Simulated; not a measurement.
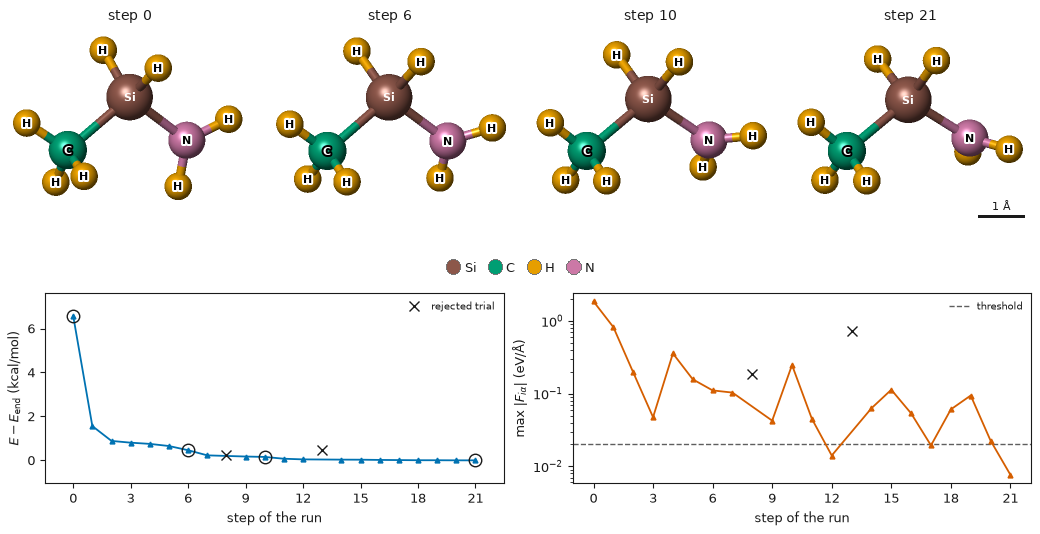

Frames of a relaxation of CH7NSi, marked on the history of the run. A ball-and-stick model, seen at a tilt.

The run prepares the start of a later molecular dynamics calculation, from a guessed geometry.

Computed with RKS PBE-D4/6-31G. Set-up: no spin polarisation; force threshold 0.02 eV/Å; at most 40 steps.

Q: What happens along the run?

A: The energy falls by 6.58 kcal/mol in 19 accepted moves (21 points after the start). Largest force component: 1.9 eV/Å at the start, 0.0076 eV/Å at the end. The line search rejected the trial steps at points 8, 13 of the run, counted from 0. The forces were under the threshold at step 12 (counted from 0), but the run went on from there. An H atom moves most after the best rigid fit: 1.05 Å. Largest moves by element: H 1.05 Å, Si 0.13 Å, C 0.10 Å, N 0.08 Å. Some distances before and after: H–Si 1.459 → 1.521 Å, C–Si 1.870 → 1.919 Å, H–N 1.060 → 1.015 Å, N–Si 1.819 → 1.776 Å. Bond angles that change, for instance: C–Si–N 109.5° → 116.3°, H–N–H 120.0° → 114.6°, Si–N–H 120.0° → 122.9°. Among other motions, groups turn about N–Si by about 80°. The run took 44 s on 1 thread of Arm Neoverse V1, on a shared host, peak memory 0.12 GiB. From step 0 to 6: an H atom moves most (0.45 Å), energy −6.12 kcal/mol. From step 6 to 10: an H atom moves most (0.36 Å), energy −0.31 kcal/mol. From step 10 to 21: an H atom moves most (0.37 Å), energy −0.16 kcal/mol.

```tsv
step	E − E(0), kcal/mol	largest force component, eV/Å	note
0	0.00	1.8618	
1	-5.02	0.8249	
2	-5.69	0.1966	
3	-5.77	0.0475	
4	-5.83	0.3581	
5	-5.92	0.1577	
6	-6.12	0.1110	
7	-6.35	0.1035	
8	-6.31	0.1843	rejected
9	-6.40	0.0426	
10	-6.42	0.2479	
11	-6.50	0.0451	
12	-6.53	0.0141	
13	-6.10	0.7334	rejected
14	-6.54	0.0630	
15	-6.55	0.1134	
16	-6.56	0.0536	
17	-6.56	0.0194	
18	-6.57	0.0608	
19	-6.57	0.0944	
20	-6.58	0.0226	
21	-6.58	0.0076
```

Limits of the set-up: the basis has no polarisation functions, which atoms past neon need.
